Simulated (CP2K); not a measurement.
# Fluorobenzene: bond lengths and angles

Fluorobenzene (C₆H₅F), its geometry optimised with PBE in CP2K. Hydrogen atoms carry no label.

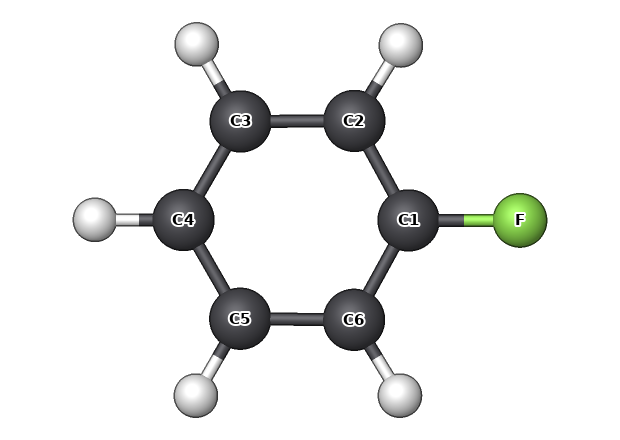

All atoms other than hydrogen lie in one plane, to within 0.01 Å. Among the bonds without hydrogen the shortest is an F–C bond with 1.370 Å, the longest a C–C bond with 1.399 Å. The six bonds of the carbon ring measure 1.391–1.399 Å, between a single bond (about 1.54 Å) and a double bond (about 1.34 Å), as usual in a benzene ring.

| bond | length (Å) |
| --- | --- |
| F–C1 | 1.370 |
| C1–C2 | 1.391 |
| C1–C6 | 1.392 |
| C2–C3 | 1.399 |
| C3–C4 | 1.399 |
| C4–C5 | 1.398 |
| C5–C6 | 1.399 |

| angle | degrees |
| --- | --- |
| F–C1–C2 | 118.6 |
| F–C1–C6 | 118.8 |
| C2–C1–C6 | 122.6 |
| C1–C2–C3 | 118.4 |
| C2–C3–C4 | 120.4 |
| C3–C4–C5 | 119.9 |
| C4–C5–C6 | 120.5 |
| C1–C6–C5 | 118.2 |

The run (CP2K, relaxation, PBE, C6H5F, 12 atoms, basis TZV2P-MOLOPT) took 7.9 min on 4 threads of Arm Neoverse V1, shared host.
